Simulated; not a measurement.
# States layer by layer in nine layers of BaF₂(110)

The density of states of nine layers of BaF₂(110), projected onto the atoms of each layer (PBE, 6 × 4 k-points in the plane). Symbols along the top name the layers, the dashed line is the valence edge. The brightest or darkest 1 % of values share one colour.

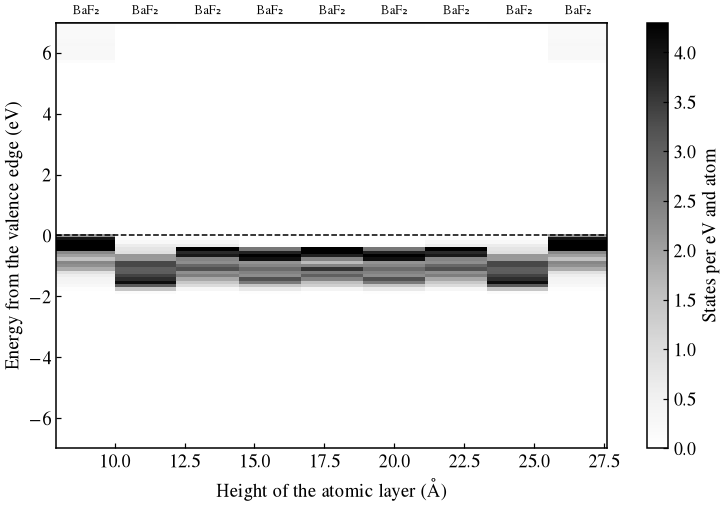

On this mesh of k-points the gap is 5.59 eV, and no layer has states in it.

Values given without a source come from calculations.

The run (relaxation of atoms and DOS, PBE, BaF2, 27 atoms, k-mesh 6×4×1, cutoff 420 eV) took 9.5 min on 4 threads of Arm Neoverse V1, shared host.
